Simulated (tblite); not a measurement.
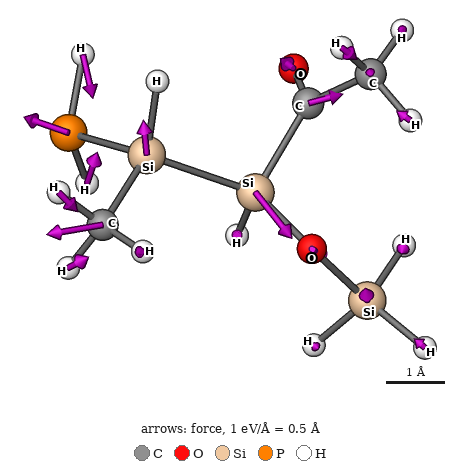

Starting geometry of C$_{3}$H$_{13}$O$_{2}$PSi$_{3}$ with the computed forces as purple arrows. The picture is a ball-and-stick view, seen at a tilt.

Theory: GFN2-xTB geometry optimisation, gas phase in tblite. 

Q: Is this structure relaxed? If not, where do the atoms go?

A: It isn't relaxed: the largest force vector, on an O atom, is 2.62 eV/Å. The final displacements have little in common with the starting forces (cosine between the two patterns 0.21). Over 232 geometry steps the energy falls by 1.794 eV. The atom that moves furthest after the best rigid fit is an H atom (2.37 Å). Largest moves by element: H 2.37 Å, Si 1.02 Å, O 0.98 Å, P 0.97 Å, C 0.89 Å. Near-neighbour distances that change, for instance: Si–Si 2.714 → 3.167 Å, Si–Si 2.198 → 2.326 Å, O–Si 1.726 → 1.625 Å, H–P 1.474 → 1.382 Å. Among the angles between lasting bonds that change: Si–O–Si 104.4° → 153.9°, Si–P–H 110.2° → 95.3°, Si–P–H 108.4° → 94.4°. Among other motions, groups turn about O–Si by about 110°, O–Si by about 90°, P–Si by about 35°. Cost: 13 s on 1 thread of Intel(R) Xeon(R) Processor @ 2.50GHz, on a shared host.
